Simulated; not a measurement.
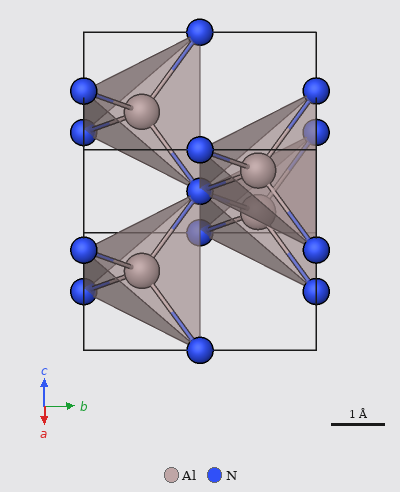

Figure 1. The input geometry (polyhedral view of the cell 4 times as large as that of the calculation, set on its symmetry axes, seen at an oblique angle; polyhedra are completed across the faces of the cell).

# Single-point calculation, with input and output: AlN

System: AlN (F-43m, 2 atoms in the cell).
Method: DFT, PBE, plane waves, PAW, no spin polarisation.

The structure was made by a generator, so it may or may not be a known phase.

### The program's output
```
Warning: crystal.symmetry: narrowed to the stabiliser of the k-point mesh — unitary ops 24 → 6; excluded 18 operations that carry a point of the 10×10×10 mesh (shift [0.5, 0.5, 0.5]) off the mesh (the run samples exactly the mesh kpoints.mp_grid names, as under crystal.symmetry.detect: false, and its converged state has the mesh's symmetry, not the crystal's; ε∞, the Born charges and the force constants of a linear response (`dielectric:` by the response, `phonons.method: dfpt`) are averaged over those of the crystal's operations that the state keeps within a tolerance, where `mesh_tensors`, `unaveraged_element` or `gamma_mean_max_change_ev_ang2` stands beside them; a row that `dielectric.field_direction` solves alone is averaged likewise, with nothing beside; a Γ-centred mesh of equal divisions is mapped onto itself by every operation and keeps the whole group, as does a half-shifted one under kpoints.further_shifts: images)
Engine: dft, x86_64-unknown-linux-gnu
Pseudopotentials: kind: paw
Pseudopotential: Al, paw, valence charge 3, recommended cutoff 420 eV (normal), Al.paw
Pseudopotential: N, paw, valence charge 5, recommended cutoff 420 eV (normal), N.paw
Functional definition: PBE
  parameter kappa = 0.804
  parameter beta = 0.06672455060314922
  exchange = pbe_x(kappa = kappa, mu = beta*pi^2/3)
  correlation = pbe_c(beta = beta)
Crystal: 2 atoms, lattice volume = 21.339 Å³
Basis set: ecut = 420 eV, 411 PW (Γ), exchange–correlation on 48×48×48 points (8 copies of the dense FFT grid, shifted against one another)
Bands: 8, of which v1, the nominal top of the filled ones, is band 4 counted from 1 (3 counted from 0)
Symmetry: 6 space group operations
k-points: 110 of 1000 (time reversal used)
Non-local potential: Al, projectors of the file, l = 0: 2, l = 1: 2, l = 2: 1
Non-local potential: N, projectors of the file, l = 0: 2, l = 1: 2, l = 2: 1
PAW form: soft (Blöchl's): semilocal exchange-correlation on the pseudo side does not see the compensation charge
PAW one-centre angular grid: Al, 110 points (default); XC on 64 Gauss nodes
PAW one-centre angular grid: N, 110 points (default); XC on 64 Gauss nodes
Initial density: superposition of atomic densities (neutral atoms: chi_scale 0, normalization atom), corrected by the library's trained network
Initial wavefunctions: pseudopotential atomic-orbital guess
Functional: x = pbe(κ = 0.804, μ = 0.2195149727645171), c = pbe(β = 0.06672455060314922)
SCF iter   1: F=—  HF=-924.210840 eV  |F-HF|=—  |Δ(HF+E_count)|=         —  Δρ=7.10e-4  dr2=3.79e-5  ethr=1.77e-3  ⟨swp⟩=4.9  Hψ=6486  notcnv=0
preconditioner: auto → none  [insulator: Δε(μ)=3.478 eV  Ē_g=15.172 eV  σ=0.020 eV  W_gap=1.00  n_scr=0 (ndim 8)  ℏωp=22.7 eV  f_vac=0.000  D(μ)=0.00/eV (n_scr^D=0)  ε∞_Penn≈3.2]
SCF iter   2: F=—  HF=-924.211011 eV  |F-HF|=—  |Δ(HF+E_count)|=   1.72e-4  Δρ=3.39e-4  dr2=8.91e-6  ethr=4.74e-7  ⟨swp⟩=2.5  Hψ=2281  notcnv=0
SCF iter   3: F=—  HF=-924.211046 eV  |F-HF|=—  |Δ(HF+E_count)|=   3.47e-5  Δρ=1.81e-4  dr2=4.76e-6  ethr=1.11e-7  ⟨swp⟩=2.0  Hψ=1320  notcnv=0
iter 4 did not close the SCF: its close was put off for the readings that it lacked (scf_convergence_deferred on its scf_iter line)
SCF iter   4: F=-924.211047 eV  HF=-924.211047 eV  |F-HF|=1.37e-7  |Δ(HF+E_count)|=   1.12e-6  Δρ=2.33e-5  dr2=3.65e-8  ethr=5.95e-8  ⟨swp⟩=2.5  Hψ=1280  notcnv=0
iter 5 did not close the SCF: its close was put off for the readings that it lacked (scf_convergence_deferred on its scf_iter line)
SCF iter   5: F=-924.211047 eV  HF=-924.211047 eV  |F-HF|=1.86e-9  |Δ(HF+E_count)|=   1.44e-7  Δρ=3.23e-6  dr2=8.10e-10  ethr=4.56e-10  ⟨swp⟩=2.1  Hψ=1257  notcnv=0
SCF iter   6: F=-924.211047 eV  HF=-924.211047 eV  |F-HF|=1.07e-11  |Δ(HF+E_count)|=   2.12e-9  Δρ=2.61e-7  dr2=6.00e-12  ethr=1.01e-11  ⟨swp⟩=1.1  Hψ=2635  notcnv=0
SCF 1 converged in 6 iterations: F = -924.211047 eV  dr2 = 6.00e-12
  greatest PAW one-centre occupation: 0.787 electrons in one spin orbital (limit 2), on the N atom at site 1 (counted from 0), in its partial waves of l = 0
```

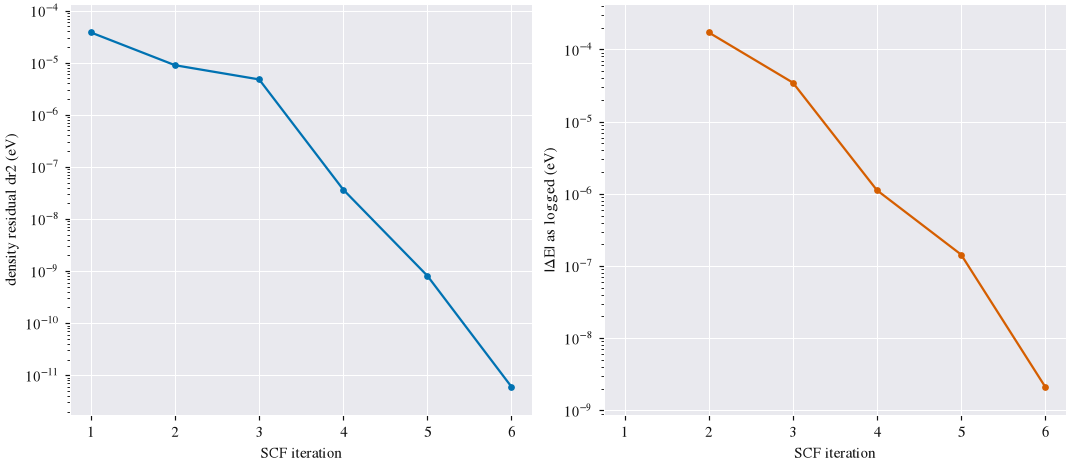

Figure 2. Convergence of the self-consistent field: density residual dr2 and size of the energy change against the SCF iteration. The residual falls at every step.

```
SCF converged after 6 iterations
Free energy (F): -924.211047 eV
Harris-Foulkes:  -924.211047 eV  (|F-HF|=1.07e-11)
Internal energy: -924.211047 eV  (E = F + TS)
E sigma→0 (E₀):  -924.211047 eV
Fermi energy:    8.447806 eV
--- Per-component energies (eV) ---
  E_band       = 13.747292
  E_kinetic    = 158.454455
  E_local      = -224.986659  (includes V_loc(G=0)·N_el)
  E_nonlocal   = 55.303199
  E_hartree    = 77.843559
  E_xc         = -101.545352
  E_vxc        = -107.581903  (∫ρ·V_xc dr)
  E_paw        = -595.034594  (= ΣΔE_a)
  E_vpaw       = -23.129022  (= ΣTr[D̂ρ^β])
  E_aug_tail   = 0.000097  (compensation charges beyond the density's cutoff)
  E_ewald      = -294.245751
  E_smearing   = -0.000000  (= −TS)
  E_closure    = -0.000000  (closes the sum)
  Σ components = -924.211047   (vs F -924.211047, Δ=0.00e0)
--- Forces (eV/Å), atoms counted from 1 ---
  atom   1  Al    -0.00002198    -0.00002198    -0.00002198
  atom   2  N      0.00002185     0.00002185     0.00002185
  max |Σ_I F_I| component: 1.32e-7 eV/Å
--- Stress (GPa, compression-positive) ---
        0.026374      -0.000801      -0.000801
       -0.000801       0.026374      -0.000801
       -0.000801      -0.000801       0.026374
  P = ⅓ Tr σ = 0.0264 GPa (0.264 kbar)
--- Band table (eV; the first three rows and the last of 110) ---
  k-point 0: bands = ["-8.0725", "6.4927", "6.7097", "6.7097", "10.8951", "18.9632", "19.1084", "19.1084"]
  k-point 1: bands = ["-7.8849", "5.5929", "6.5121", "6.7051", "11.6736", "18.4981", "19.2095", "19.2593"]
  k-point 2: bands = ["-7.4457", "4.0372", "6.3171", "6.5997", "12.7583", "17.7169", "18.9156", "19.0880"]
  k-point 109: bands = ["-6.0686", "1.1458", "5.7257", "6.1570", "14.3628", "15.4068", "18.0540", "18.3860"]
```

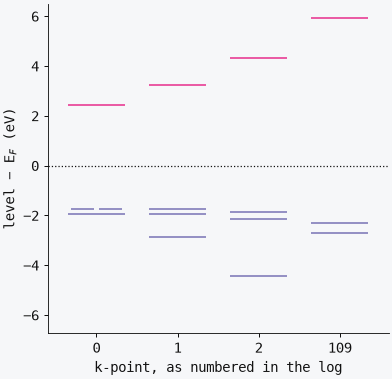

Figure 3. Kohn–Sham levels near the Fermi level (dotted) at the few k-points that the log prints; levels within 0.02 eV of each other stand side by side. Among these points the highest filled and lowest empty levels are 4.19 eV apart; the gap on the full mesh, 3.48 eV, has an edge at a point that isn't printed.

This output came from the following input.

### Input
```yaml
crystal:
  lattice:
    - [0.0, 2.2014939931, 2.2014939931]
    - [2.2014939931, 0.0, 2.2014939931]
    - [2.2014939931, 2.2014939931, 0.0]
  atoms:
    - { symbol: Al, position: [0.25, 0.25, 0.25] }
    - { symbol: "N", position: [0.5, 0.5, 0.5] }
kpoints:
  mp_grid: { grid: [10, 10, 10], shift: [0.5, 0.5, 0.5] }
hamiltonian:
  xc: pbe
scf:
  occupations: { method: gaussian, width: 0.02 }
output:
  forces: true
  eigenvalues: true
  stress: true
```

Launched with:
```bash
dft run input.yaml --threads 1 --pin off --max-ram 2560MiB --backend cpu --events-out ev --progress --plain --runs-dir out
```

### Results in brief

```tsv
quantity	value
outcome	converged
space group (tolerance 0.01 Å)	F-43m (216)
electrons treated	8
free energy	−924.2110 eV
Fermi energy	8.448 eV
gap on the k-point mesh	3.48 eV
pressure	0.03 GPa
largest force (length of the vector)	under 0.001 eV/Å
hardware	1 thread of Intel Xeon @ 2.50GHz (Skylake/Cascade Lake), 189 GiB of memory available, shared host
wall time	4.4 s
peak memory	0.31 GiB
```

Settings chosen away from the usual ones: kpoints.mp_grid.shift set to [0.5, 0.5, 0.5]; basis.ecutwfc removed. Warnings of the run: the k-point mesh lowers the symmetry that the run can use.
